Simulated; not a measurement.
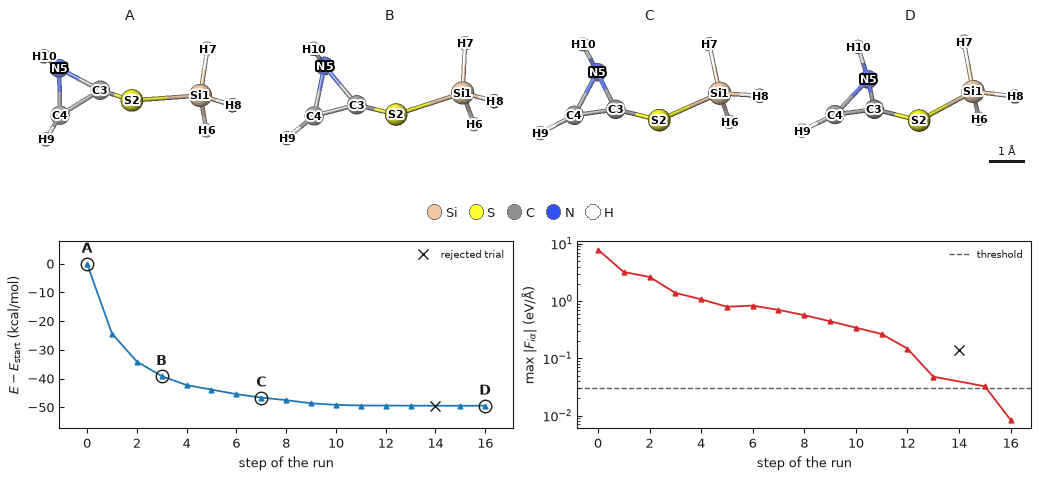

Frames of a relaxation of C₂H₅NSSi (coarse preliminary run), marked on the history of the run. Style: ball-and-stick. Shown face on.

The start comes from a force field.

Level of theory: RKS PBE-D4/def2-SVP.

Input file:
```yaml
crystal:
  periodic: [false, false, false]
  atoms:
    - {symbol: Si, position_ang: [-1.373700, -1.344400, -0.802000]}
    - {symbol: S, position_ang: [-0.691100, 0.667100, -0.388000]}
    - {symbol: C, position_ang: [0.683500, 0.334400, 0.492100]}
    - {symbol: C, position_ang: [1.955100, 0.970900, 0.336300]}
    - {symbol: N, position_ang: [1.336200, 0.916900, 1.553300]}
    - {symbol: H, position_ang: [-0.394300, -2.032500, -1.581100]}
    - {symbol: H, position_ang: [-1.697900, -1.999000, 0.462500]}
    - {symbol: H, position_ang: [-2.621200, -1.168100, -1.632500]}
    - {symbol: H, position_ang: [2.021300, 1.813000, -0.290200]}
    - {symbol: H, position_ang: [0.865200, 1.790400, 1.852500]}
basis:
  gaussian: {orbitals: def2-SVP}
hamiltonian: {xc: pbe, dispersion: d4}
relax: {f_tol: 0.03, max_steps: 200}
```

Command:
```bash
dft run in.yaml --threads 4 --pin off --events-out ev --progress --plain --max-ram 10444MiB
```

What happens along the run?

The energy falls by 49.4 kcal/mol in 15 accepted moves (16 points after the start). The largest force component goes from 7.9 to 0.0084 eV/Å. The line search rejected the trial step at point 14 of the run, counted from 0. The largest move after the best rigid fit is that of H10, 1.27 Å. By element the largest moves are H 1.27 Å, C 0.93 Å, N 0.93 Å, S 0.76 Å, Si 0.24 Å. Some distances before and after: C4–N5 1.366 → 1.532 Å, C3–N5 1.375 → 1.509 Å, C3–C4 1.431 → 1.298 Å, Si1–H6 1.428 → 1.498 Å. Bond angles that change, for instance: C3–C4–H9 118.5° → 157.4°, S2–C3–C4 126.0° → 158.9°, C3–N5–C4 62.9° → 50.5°. From step 0 to 3: H9 moves most (0.56 Å), energy −39.1 kcal/mol. From step 3 to 7: H7 moves most (0.47 Å), energy −7.47 kcal/mol. From step 7 to 16: H10 moves most (0.47 Å), energy −2.85 kcal/mol.

```
step  E − E(0), kcal/mol  largest force component, eV/Å      note
   0                0.00                         7.9002          
   1              -24.29                         3.2096          
   2              -34.05                         2.6294          
   3              -39.13                         1.3875          
   4              -42.25                         1.0732          
   5              -43.82                         0.7934          
   6              -45.40                         0.8317          
   7              -46.60                         0.6998          
   8              -47.50                         0.5661          
   9              -48.58                         0.4430          
  10              -49.13                         0.3431          
  11              -49.36                         0.2656          
  12              -49.38                         0.1476          
  13              -49.42                         0.0477          
  14              -49.40                         0.1385  rejected
  15              -49.44                         0.0325          
  16              -49.44                         0.0084
```

Cost: the run behind this (10 atoms in its input) took 18 s of wall time on 4 threads of Arm Neoverse V2. The host was shared, so the time is rough. The program was a development build.
